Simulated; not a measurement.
**Geometry relaxation, with input and output: CH₂AlN**

CH₂AlN, SMILES N#[C][AlH2], computed with B3LYP/6-31G*, RKS.

The geometry comes from this level: PBE0-D4/def2-TZVP. Figures and captions count atoms from 1; the log counts them from 0 in places.

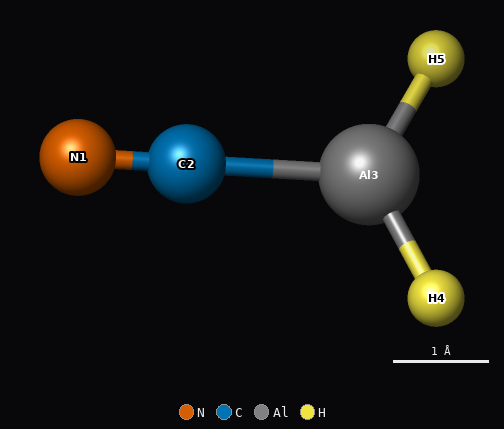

The input geometry (ball-and-stick view, seen at a tilt; atoms are numbered from 1 in the order of the input). Sticks mark near contacts.

## Results in brief

- outcome: converged
- total energy: −336.472212 hartree
- basis functions: 53
- largest force: 0.001 eV/Å
- SCF solution under orbital rotations: stable
- HOMO: −8.87 eV
- LUMO: −2.68 eV
- dipole moment: 3.22 D
- hardware: 1 thread of Arm Neoverse V2, 112 GiB of memory available, shared host
- wall time: 6.3 s
- peak memory: 0.12 GiB

## Input
```yaml
basis:
  gaussian: {orbitals: "6-31G*"}
crystal:
  periodic: [false, false, false]
  atoms:
    - {symbol: "N", position_ang: [1.382300, -1.346000, 1.394200]}
    - {symbol: C, position_ang: [0.714200, -0.698000, 0.711800]}
    - {symbol: Al, position_ang: [-0.407200, 0.390000, -0.434600]}
    - {symbol: H, position_ang: [-1.629700, -0.322900, -1.120200]}
    - {symbol: H, position_ang: [-0.009700, 1.903200, -0.592600]}
hamiltonian: {xc: {name: B3LYP}}
relax: {f_tol: 0.002}
output: {orbitals: {seedname: orbitals}}
```

Launch command:
```bash
dft run molecule.yaml --threads 1 --pin off --max-ram 3480MiB --events-out events.jsonl --progress --plain --runs-dir runs
```

## What the program printed
```
The last accepted step is kept in runs//last_step.txt (removed where the run ends without a failure and the disk answers)
Functional definition: B3LYP
  name "B3LYP"
  parameter a0 = 0.2
  parameter ax = 0.72
  parameter ac = 0.81
  exchange = (1 - a0 - ax)*slater_x + ax*b88_x + a0*exact_x
  correlation = (1 - ac)*vwn_rpa_c + ac*lyp_c
558 factors; integrals over basis functions are off by at most 5.3e-4 eV
mean field evaluation 1: about -9152.3058 eV, gradient 3.8e1 eV
mean field evaluation 2: about -9143.2092 eV, gradient 7.0e1 eV
mean field evaluation 4: about -9155.8329 eV, gradient 3.6e0 eV
mean field evaluation 8: about -9155.8664 eV, gradient 9.3e-3 eV
mean field -9155.86638130 eV, -336.4718834435 hartree, gradient 1.5e-5 eV, S^2 0.000000; 0 other end points of the search recorded, 0 dependent functions left out
the calculation of the forces begins
reference -9155.86661559 eV, -336.4718920537 hartree; 14, 14 occupied and 39, 39 virtual orbitals, 558 factors
relax step   1: F+E_penalty+E_count = -9155.86638130 eV  Δ(F+E_penalty+E_count) = +0.000e0 eV  max|allowed force component| = 8.628e-1 eV/Å  Δτ_max = 0.0000 Å  (22 SCF iters, accepted)
these checks for a lower state are left out or cut short: starts, cluster_reference, orbital_swaps, neighbouring_geometries, increment
558 factors; integrals over basis functions are off by at most 5.3e-4 eV
mean field evaluation 16: about -9155.8750 eV, gradient 2.7e-2 eV
mean field -9155.87503086 eV, -336.4722013091 hartree, gradient 3.6e-5 eV, S^2 0.000000; 0 other end points of the search recorded, 0 dependent functions left out
the calculation of the forces begins
reference -9155.87526537 eV, -336.4722099271 hartree; 14, 14 occupied and 39, 39 virtual orbitals, 558 factors
relax step   2: F+E_penalty+E_count = -9155.87503086 eV  Δ(F+E_penalty+E_count) = -8.650e-3 eV  max|allowed force component| = 7.661e-2 eV/Å  Δτ_max = 0.0130 Å  (23 SCF iters, accepted)
these checks for a lower state are left out or cut short: starts, cluster_reference, orbital_swaps, neighbouring_geometries, increment
558 factors; integrals over basis functions are off by at most 5.3e-4 eV
mean field -9155.87509684 eV, -336.4722037338 hartree, gradient 5.1e-5 eV, S^2 0.000000; 0 other end points of the search recorded, 0 dependent functions left out
the calculation of the forces begins
reference -9155.87533135 eV, -336.4722123519 hartree; 14, 14 occupied and 39, 39 virtual orbitals, 558 factors
relax step   3: F+E_penalty+E_count = -9155.87509684 eV  Δ(F+E_penalty+E_count) = -6.598e-5 eV  max|allowed force component| = 7.342e-3 eV/Å  Δτ_max = 0.0007 Å  (17 SCF iters, accepted)
these checks for a lower state are left out or cut short: starts, cluster_reference, orbital_swaps, neighbouring_geometries, increment
558 factors; integrals over basis functions are off by at most 5.3e-4 eV
mean field -9155.87509901 eV, -336.4722038137 hartree, gradient 1.4e-5 eV, S^2 0.000000; 0 other end points of the search recorded, 0 dependent functions left out
the calculation of the forces begins
reference -9155.87533353 eV, -336.4722124320 hartree; 14, 14 occupied and 39, 39 virtual orbitals, 558 factors
relax step   4: F+E_penalty+E_count = -9155.87509901 eV  Δ(F+E_penalty+E_count) = -2.172e-6 eV  max|allowed force component| = 7.572e-4 eV/Å  Δτ_max = 0.0003 Å  (17 SCF iters, accepted)
558 factors; integrals over basis functions are off by at most 5.3e-4 eV
mean field evaluation 32: about -9155.8420 eV, gradient 3.6e0 eV
```

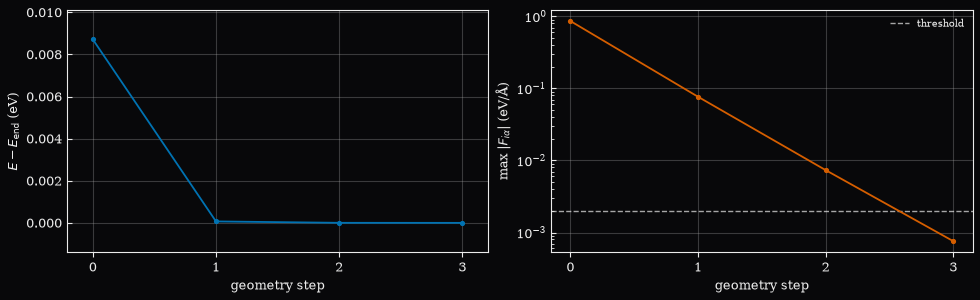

Progress of the relaxation, step by step (the first geometry is step 0 here and step 1 in the log). The largest move after the best rigid fit is that of N1, 0.013 Å. Largest moves by element: N 0.013 Å, H 0.006 Å, Al 0.002 Å, C 0.001 Å. Among the contacts that change: N1–C2 1.154 → 1.166 Å. Over 3 geometry steps the energy falls by 0.009 eV. Largest force component: 0.86 eV/Å at the start, 0.00076 eV/Å at the end. (Atoms are counted from 1 in the order of the input.)

```
mean field -9155.87509901 eV, -336.4722038137 hartree, gradient 1.4e-5 eV, S^2 0.000000; 1 other end points of the search recorded, 0 dependent functions left out
the calculation of the forces begins
reference -9155.87533353 eV, -336.4722124320 hartree; 14, 14 occupied and 39, 39 virtual orbitals, 558 factors
Total energy: -9155.87533353 eV, -336.4722124320 hartree
Atom 0 at     1.389715    -1.353155     1.401852 Å, force     0.000334    -0.000405     0.000604 eV/Å
Atom 1 at     0.714948    -0.698664     0.712446 Å, force     0.000240    -0.000104    -0.000177 eV/Å
Atom 2 at    -0.408422     0.391134    -0.435909 Å, force    -0.000757     0.000686    -0.000608 eV/Å
Atom 3 at    -1.634578    -0.321394    -1.124182 Å, force     0.000137    -0.000027     0.000106 eV/Å
Atom 4 at    -0.011763     1.908378    -0.595607 Å, force     0.000046    -0.000150     0.000076 eV/Å
Dipole moment:    -0.387437     0.375825    -0.395944 e Å
```

## Trajectory as extended XYZ (Å, eV, eV/Å), 4 frames, from step=1 to step=4
```
5
Properties=species:S:1:pos:R:3:forces:R:3 step=1 energy=-9155.86638
N     1.3823   -1.3460    1.3942    0.8443  -0.8191   0.8628
C     0.7142   -0.6980    0.7118   -0.8111   0.7873  -0.8292
Al   -0.4072    0.3900   -0.4346    0.0029  -0.0034   0.0030
H    -1.6297   -0.3229   -1.1202   -0.0454  -0.0199  -0.0273
H    -0.0097    1.9032   -0.5926    0.0094   0.0551  -0.0094
5
Properties=species:S:1:pos:R:3:forces:R:3 step=2 energy=-9155.87503
N     1.3898   -1.3533    1.4019   -0.0640   0.0620  -0.0650
C     0.7145   -0.6982    0.7120    0.0756  -0.0731   0.0766
Al   -0.4081    0.3909   -0.4356   -0.0091   0.0087  -0.0090
H    -1.6341   -0.3208   -1.1240   -0.0055  -0.0047  -0.0027
H    -0.0122    1.9077   -0.5957    0.0031   0.0071   0.0001
5
Properties=species:S:1:pos:R:3:forces:R:3 step=3 energy=-9155.87510
N     1.3896   -1.3530    1.4017   -0.0026   0.0024  -0.0023
C     0.7148   -0.6985    0.7123    0.0073  -0.0070   0.0070
Al   -0.4083    0.3910   -0.4358   -0.0044   0.0042  -0.0044
H    -1.6344   -0.3214   -1.1241   -0.0006  -0.0004  -0.0003
H    -0.0117    1.9082   -0.5955    0.0002   0.0007   0.0000
5
Properties=species:S:1:pos:R:3:forces:R:3 step=4 energy=-9155.87510
N     1.3897   -1.3532    1.4019    0.0003  -0.0004   0.0006
C     0.7149   -0.6987    0.7124    0.0002  -0.0001  -0.0002
Al   -0.4084    0.3911   -0.4359   -0.0008   0.0007  -0.0006
H    -1.6346   -0.3214   -1.1242    0.0001   0.0000   0.0001
H    -0.0118    1.9084   -0.5956    0.0000  -0.0001   0.0001
```

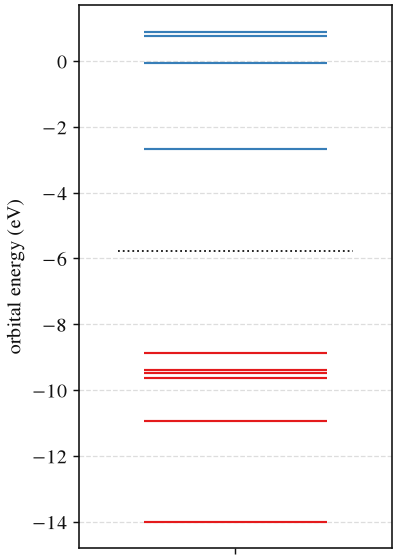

Orbital energies near the frontier; the dotted line parts filled from empty levels, and levels within 0.02 eV of each other stand side by side. Highest filled −8.87 eV, lowest empty −2.68 eV, 6.19 eV apart.
